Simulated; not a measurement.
For Sb in [Kr] 4d10 5s2 5p3, the spin moment of the 5p shell is fixed at a series of values. Computed with the in-house radial solver: scalar-relativistic Kohn-Sham, BLYP, spin-polarised, spherical densities, finite nucleus. Wanted, and plotted below: the energy and the exchange splitting.

The energy falls with the moment, to −1.09 eV at M = 3 μB, the largest moment run, in line with Hund's first rule (at fractional spins the functional's fractional-spin error adds to the fall). A fit E = −I M²/4 gives an exchange integral I of about 0.49 eV, and the exchange splitting grows nearly in proportion to M, to 1.41 eV (0.47 eV per μB).

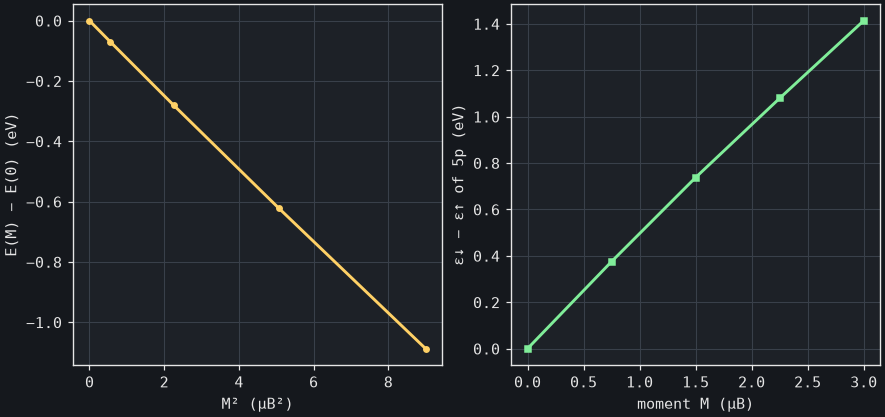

Run times: 5 timed runs behind this needed 0.25 to 0.27 s of wall time each (median 0.26 s), on one thread (processor not recorded).
